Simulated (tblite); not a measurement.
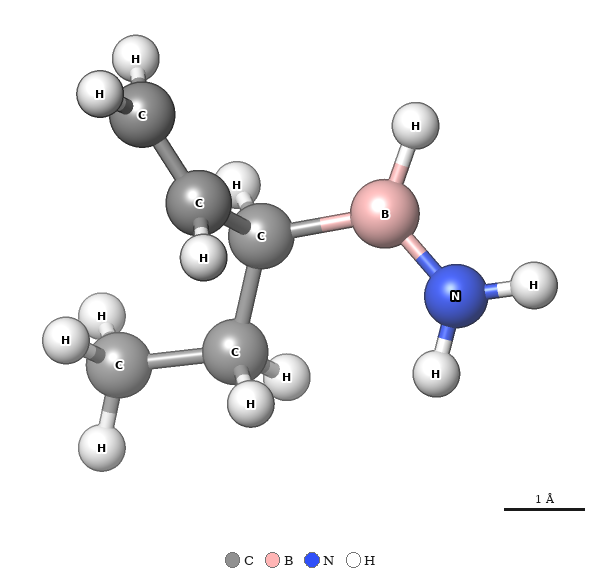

**Figure 1.** The structure as given in the input (ball-and-stick view, seen at a tilt). Bond lengths as drawn: B–C 1.60 Å, B–H 1.17 Å, B–N 1.38 Å, C–C 1.32 to 1.54 Å, C–H 1.08 to 1.10 Å and H–N 1.01 Å.

## C5H12BN: nudged elastic band

The run: nudged elastic band of C5H12BN, SMILES C=C[C@@H](BN)CC. Method and program: GFN2-xTB climbing-image nudged elastic band, gas phase (tblite 0.8.0).

The run did not end well.

## The input
```
{"job": {"xc": "GFN2-xTB", "basis": "xTB", "kind": "neb"}, "charge": 0, "multiplicity": 1}
C     -1.529820    -1.967648    -0.585849
C     -0.917578    -1.029540     0.114018
C     -0.229085     0.171723    -0.460632
B     -1.193557     1.433822    -0.231790
N     -0.864198     2.437118     0.653876
C      1.174614     0.317507     0.143526
C      2.080172    -0.850925    -0.231808
H     -2.029370    -2.799421    -0.116934
H     -1.561617    -1.940797    -1.662942
H     -0.907427    -1.086272     1.196368
H     -0.119246     0.010284    -1.538685
H     -2.211524     1.504647    -0.810158
H     -1.447255     3.236916     0.835064
H     -0.012822     2.450204     1.190964
H      1.100291     0.371760     1.232990
H      1.626535     1.246841    -0.212952
H      2.198291    -0.908499    -1.312015
H      1.651318    -1.789324     0.113185
H      3.066029    -0.735089     0.215165
```

The first line tells a small driver script what to run in tblite; the rest is the geometry in Å.

Hardware: 1 CPU thread, shared host.

Command:
```bash
OMP_NUM_THREADS=1 python <driver script> task.json out
```

## What the program printed
```
image   E - E0 / eV
  0       0.0000
  1       2.9706
  2       6.0328
  3       0.2791
  4      -0.0996
  5      -0.1340
  6      -0.1514
```

## Outcome

- outcome: not converged
- forward barrier: 6.033 eV
- wall time: 9.7 s
- peak memory: 0.19 GiB

The run did not converge. At least one of its steps failed, so the values that rest on that step are not results.

Hardware: one thread of Arm Neoverse N1. The machine was shared with other jobs.
